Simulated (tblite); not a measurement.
## Geometry relaxation, with input and output: CH3ClF3Si (charge −1)

CH3ClF3Si, charge −1, computed with GFN2-xTB geometry optimisation, gas phase (tblite 0.8.0).

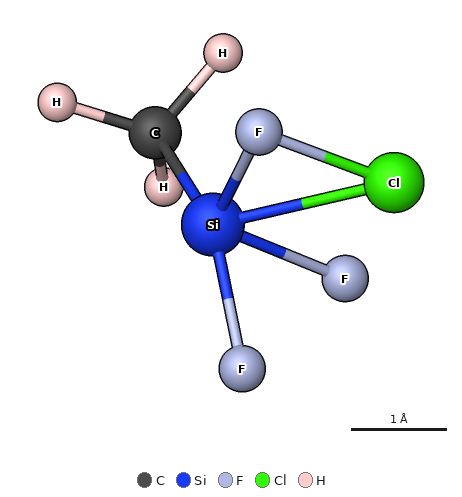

Figure 1. The starting structure (ball-and-stick view, seen at a tilt).

Input:
```
{"job": {"xc": "GFN2-xTB", "basis": "xTB", "kind": "relax"}, "charge": -1, "multiplicity": 1}
C     -1.314900    -0.044500     0.028100
Si     0.470600    -0.054400     0.511300
F      1.693800    -1.032900     0.983900
F      0.955400    -0.984700    -0.832800
F      1.174000     1.446200     0.385900
Cl     1.847900     0.695400    -0.865600
H     -1.667700    -1.047800    -0.310100
H     -1.266400     0.668600    -0.812300
H     -1.879200     0.360100     0.886300
```

The first line tells a small driver script what to run in tblite; the rest is the geometry in Å.

Machine: 1 CPU thread, shared host.

Launched with:
```bash
OMP_NUM_THREADS=1 python <driver script> task.json out
```

What the program printed:
```
step      E/eV     max force
  0    -655.58477   19.196
  1    -662.32276   11.523
  2    -666.37004    4.922
  3    -667.69264    3.037
  4    -668.32772    1.408
  5    -668.49052    1.282
  6    -668.60473    0.994
  7    -668.75145    0.942
  8    -668.85049    0.771
  9    -668.92242    0.716
 10    -668.97046    0.536
 11    -668.99486    0.489
 12    -669.02150    0.438
 13    -669.03750    0.353
 14    -669.05240    0.280
 15    -669.06278    0.284
 16    -669.06927    0.231
 17    -669.07350    0.176
 18    -669.07742    0.177
 19    -669.08097    0.175
 20    -669.08417    0.226
 21    -669.08740    0.204
 22    -669.09123    0.166
 23    -669.09618    0.195
 24    -669.10120    0.162
 25    -669.10449    0.187
 26    -669.10618    0.152
 27    -669.10758    0.143
 28    -669.10926    0.171
 29    -669.11089    0.150
 30    -669.11205    0.108
 31    -669.11282    0.102
 32    -669.11361    0.113
 33    -669.11440    0.101
 34    -669.11496    0.062
 35    -669.11530    0.056
 36    -669.11559    0.073
 37    -669.11591    0.077
 38    -669.11612    0.046
 39    -669.11618    0.014
 40    -669.11620    0.011
 41    -669.11621    0.010
 42    -669.11622    0.012
 43    -669.11622    0.006
 44    -669.11623    0.004
 45    -669.11623    0.003
 46    -669.11623    0.004
 47    -669.11623    0.002
 48    -669.03760    1.259
 49    -669.09682    0.607
 50    -669.11303    0.410
 51    -669.11591    0.261
 52    -669.11740    0.103
 53    -669.11761    0.076
 54    -669.11782    0.020
 55    -669.11784    0.016
 56    -669.11789    0.022
 57    -669.11791    0.015
 58    -669.11792    0.011
 59    -669.11793    0.008
 60    -669.11794    0.009
 61    -669.11794    0.006
 62    -669.11795    0.006
 63    -669.11795    0.007
 64    -669.11795    0.009
 65    -669.11796    0.008
 66    -669.11796    0.005
 67    -669.11796    0.007
 68    -669.11797    0.008
 69    -669.11797    0.013
 70    -669.11798    0.014
 71    -669.11799    0.010
 72    -669.11800    0.009
 73    -669.11801    0.008
 74    -669.11802    0.016
 75    -669.11803    0.023
 76    -669.11806    0.023
 77    -669.11809    0.019
 78    -669.11813    0.022
 79    -669.11819    0.029
 80    -669.11829    0.059
 81    -669.11846    0.086
 82    -669.11870    0.087
 83    -669.11882    0.077
 84    -669.11891    0.056
 85    -669.11911    0.023
 86    -669.11917    0.029
 87    -669.11929    0.043
 88    -669.11938    0.019
 89    -669.11952    0.026
 90    -669.11962    0.020
 91    -669.11964    0.029
 92    -669.11971    0.022
 93    -669.11977    0.021
 94    -669.11984    0.036
 95    -669.11992    0.022
 96    -669.11997    0.024
 97    -669.12003    0.030
 98    -669.12012    0.029
 99    -669.12029    0.023
100    -669.12039    0.019
101    -669.12045    0.023
102    -669.12050    0.019
103    -669.12056    0.032
104    -669.12065    0.027
105    -669.12074    0.011
106    -669.12077    0.019
107    -669.12079    0.017
108    -669.12080    0.011
109    -669.12081    0.011
110    -669.12082    0.011
111    -669.12084    0.013
112    -669.12086    0.016
113    -669.12088    0.019
114    -669.12092    0.024
115    -669.12099    0.025
116    -669.12107    0.017
117    -669.12110    0.011
118    -669.12110    0.007
119    -669.12111    0.003
```

Trajectory as extended XYZ (Å, eV, eV/Å), 12 frames, from step=0 to step=119:
```
9
Properties=species:S:1:pos:R:3:forces:R:3 step=0 energy=-655.58477
C    -1.3149   -0.0445    0.0281   -0.7350   0.2210  -0.2430
Si    0.4706   -0.0544    0.5113    1.4220  -1.6750   0.2350
F     1.6938   -1.0329    0.9839    1.4010  -0.6840   3.8260
F     0.9554   -0.9847   -0.8328   -6.7780  -8.6810  -1.7430
F     1.1740    1.4462    0.3859   -6.8410   7.0560  12.2860
Cl    1.8479    0.6954   -0.8656   12.6540   3.3700 -14.0360
H    -1.6677   -1.0478   -0.3101    0.1150   1.0780   0.3640
H    -1.2664    0.6686   -0.8123   -0.9050  -0.3710   0.1970
H    -1.8792    0.3601    0.8863   -0.3330  -0.3140  -0.8860
9
Properties=species:S:1:pos:R:3:forces:R:3 step=10 energy=-668.97046
C    -1.1913    0.0281   -0.0004   -0.0960  -0.0210  -0.1110
Si    0.7081   -0.0329    0.0587    0.4080   0.0370   0.0800
F     1.5375   -0.7981    1.2247   -0.0010  -0.4270   0.2210
F     0.7085   -1.4315   -0.8784    0.0930  -0.2680  -0.0510
F     0.8229    1.3510    0.9928   -0.1040   0.4760   0.2240
Cl    2.1589    0.7864   -1.2558   -0.1840   0.0920  -0.1350
H    -1.5617   -0.9603   -0.2301   -0.1500  -0.1050  -0.1430
H    -1.4426    0.6908   -0.8149   -0.3320   0.0920  -0.2020
H    -1.7268    0.3724    0.8782    0.3660   0.1220   0.1180
9
Properties=species:S:1:pos:R:3:forces:R:3 step=21 energy=-669.08740
C    -1.1706    0.0423   -0.0594    0.1010  -0.0030   0.0090
Si    0.7383   -0.0506    0.0584   -0.0350  -0.0050   0.1000
F     1.4452   -0.8704    1.2922   -0.0720   0.0630  -0.0010
F     0.8062   -1.4868   -0.8228    0.0650  -0.1300  -0.1430
F     0.8078    1.3344    1.0282    0.0760   0.0690   0.0520
Cl    2.0444    0.8625   -1.3201   -0.1220  -0.0070  -0.0180
H    -1.5836   -0.9449   -0.2471   -0.0120   0.0890   0.0170
H    -1.5212    0.7104   -0.8433    0.0790  -0.0470   0.0650
H    -1.5530    0.4091    0.8888   -0.0800  -0.0290  -0.0800
9
Properties=species:S:1:pos:R:3:forces:R:3 step=32 energy=-669.11361
C    -1.1392    0.0418   -0.0587   -0.0250   0.0140  -0.0140
Si    0.7564   -0.0725    0.0881   -0.0960  -0.0530  -0.0290
F     1.3261   -0.9168    1.3745    0.0240  -0.0160   0.0030
F     0.9187   -1.5012   -0.8043   -0.0210  -0.0170   0.0420
F     0.8911    1.3071    1.0539    0.0560   0.0340   0.0250
Cl    1.8370    0.9267   -1.4285    0.0060   0.0400  -0.0050
H    -1.5930   -0.9224   -0.2650    0.0750   0.0090   0.0100
H    -1.4288    0.7209   -0.8550   -0.0160   0.0050   0.0160
H    -1.5547    0.4225    0.8698   -0.0020  -0.0150  -0.0480
9
Properties=species:S:1:pos:R:3:forces:R:3 step=43 energy=-669.11622
C    -1.1377    0.0474   -0.0624   -0.0010  -0.0010  -0.0020
Si    0.7544   -0.0720    0.0954   -0.0020  -0.0020  -0.0050
F     1.3221   -0.9230    1.3808    0.0030  -0.0010   0.0020
F     0.9105   -1.5046   -0.7899    0.0010   0.0040   0.0040
F     0.9220    1.3041    1.0636    0.0020   0.0010   0.0020
Cl    1.8089    0.9367   -1.4398   -0.0010  -0.0020   0.0010
H    -1.5686   -0.9251   -0.2731   -0.0020   0.0000   0.0010
H    -1.4294    0.7225   -0.8606    0.0000   0.0030   0.0010
H    -1.5688    0.4200    0.8607    0.0010  -0.0030  -0.0040
9
Properties=species:S:1:pos:R:3:forces:R:3 step=54 energy=-669.11782
C    -1.1340    0.0546   -0.0625   -0.0200   0.0030   0.0000
Si    0.7564   -0.0720    0.0914   -0.0040   0.0020   0.0010
F     1.3289   -0.9193    1.3767    0.0100  -0.0070   0.0050
F     0.9127   -1.5055   -0.7915    0.0060  -0.0140   0.0030
F     0.9159    1.3049    1.0608    0.0150   0.0050  -0.0060
Cl    1.8031    0.9356   -1.4462    0.0110   0.0120  -0.0010
H    -1.5552   -0.8260   -0.5338    0.0010   0.0000  -0.0020
H    -1.4261    0.9234   -0.6434   -0.0070   0.0020   0.0020
H    -1.5733    0.1564    0.9244   -0.0090  -0.0030  -0.0010
9
Properties=species:S:1:pos:R:3:forces:R:3 step=64 energy=-669.11795
C    -1.1360    0.0549   -0.0623    0.0040   0.0000   0.0000
Si    0.7562   -0.0718    0.0915   -0.0050  -0.0050   0.0050
F     1.3308   -0.9191    1.3769   -0.0010   0.0010  -0.0020
F     0.9132   -1.5063   -0.7898   -0.0020  -0.0020   0.0000
F     0.9207    1.3052    1.0591   -0.0010   0.0060   0.0020
Cl    1.8053    0.9362   -1.4458    0.0020   0.0010  -0.0040
H    -1.5555   -0.8256   -0.5355    0.0020   0.0010  -0.0020
H    -1.4291    0.9241   -0.6422   -0.0010   0.0020   0.0010
H    -1.5773    0.1544    0.9240    0.0000  -0.0030   0.0010
9
Properties=species:S:1:pos:R:3:forces:R:3 step=75 energy=-669.11803
C    -1.1360    0.0552   -0.0620    0.0100  -0.0010  -0.0010
Si    0.7562   -0.0699    0.0915   -0.0090  -0.0180   0.0120
F     1.3317   -0.9141    1.3787   -0.0010   0.0060  -0.0080
F     0.9074   -1.5086   -0.7854    0.0070   0.0030   0.0020
F     0.9220    1.3099    1.0546   -0.0020   0.0060   0.0030
Cl    1.8082    0.9300   -1.4479    0.0030   0.0000  -0.0060
H    -1.5499   -0.8214   -0.5470   -0.0100   0.0030  -0.0020
H    -1.4315    0.9305   -0.6313   -0.0010   0.0040   0.0000
H    -1.5795    0.1403    0.9246    0.0030  -0.0030   0.0020
9
Properties=species:S:1:pos:R:3:forces:R:3 step=86 energy=-669.11917
C    -1.1386    0.0547   -0.0650   -0.0100   0.0020   0.0030
Si    0.7545   -0.0659    0.0889   -0.0050  -0.0120   0.0030
F     1.3485   -0.8543    1.4019   -0.0040   0.0080  -0.0060
F     0.8938   -1.5406   -0.7296    0.0050  -0.0010  -0.0010
F     0.9078    1.3528    0.9986    0.0010   0.0000   0.0020
Cl    1.8333    0.8623   -1.4731   -0.0080   0.0000  -0.0050
H    -1.5459   -0.7467   -0.6720    0.0150   0.0140   0.0120
H    -1.4451    1.0016   -0.4991    0.0130  -0.0160   0.0180
H    -1.5797   -0.0119    0.9251   -0.0090   0.0050  -0.0270
9
Properties=species:S:1:pos:R:3:forces:R:3 step=97 energy=-669.12003
C    -1.1403    0.0547   -0.0639   -0.0110   0.0070  -0.0120
Si    0.7527   -0.0618    0.0926    0.0030   0.0060  -0.0090
F     1.3699   -0.7783    1.4343   -0.0090   0.0100  -0.0030
F     0.8758   -1.5774   -0.6521    0.0000  -0.0090   0.0180
F     0.9046    1.4058    0.9238    0.0090  -0.0160   0.0240
Cl    1.8416    0.7749   -1.5104   -0.0060   0.0060  -0.0160
H    -1.5240   -0.6192   -0.8221    0.0040   0.0020   0.0080
H    -1.4534    1.0640   -0.3109   -0.0060  -0.0130   0.0100
H    -1.5985   -0.2107    0.8844    0.0150   0.0070  -0.0210
9
Properties=species:S:1:pos:R:3:forces:R:3 step=108 energy=-669.12080
C    -1.1371    0.0585   -0.0684    0.0010  -0.0010   0.0010
Si    0.7544   -0.0607    0.1007    0.0010   0.0010  -0.0030
F     1.3727   -0.7473    1.4586   -0.0110   0.0020   0.0020
F     0.8743   -1.5967   -0.6005    0.0030   0.0000  -0.0030
F     0.9229    1.4209    0.9019    0.0040  -0.0010  -0.0020
Cl    1.8077    0.7410   -1.5446    0.0030   0.0020  -0.0020
H    -1.5031   -0.5450   -0.8916    0.0000   0.0010  -0.0030
H    -1.4581    1.0832   -0.2225   -0.0010  -0.0040   0.0010
H    -1.6052   -0.3019    0.8421    0.0010   0.0000   0.0080
9
Properties=species:S:1:pos:R:3:forces:R:3 step=119 energy=-669.12111
C    -1.1347    0.0582   -0.0668    0.0000  -0.0030   0.0010
Si    0.7563   -0.0587    0.0995   -0.0010   0.0000  -0.0020
F     1.3389   -0.7405    1.4765    0.0000  -0.0010  -0.0010
F     0.8875   -1.5976   -0.5901    0.0000   0.0000   0.0010
F     0.9419    1.4276    0.8849    0.0000   0.0020   0.0010
Cl    1.7978    0.7328   -1.5630    0.0010   0.0000   0.0000
H    -1.4975   -0.5196   -0.9097    0.0000   0.0010   0.0000
H    -1.4618    1.0853   -0.1869    0.0020   0.0000  -0.0010
H    -1.6001   -0.3354    0.8315   -0.0010  -0.0010   0.0010
```

Results in brief:

```tsv
quantity	value
outcome	converged
total energy	−669.1211 eV
peak memory	0.18 GiB
```

Run time: the GFN2-xTB geometry optimisation behind this (9 atoms in its input) took 0.32 s of wall time on one thread of Intel Xeon Platinum 8581C. The machine was shared with other jobs, which can slow a run.
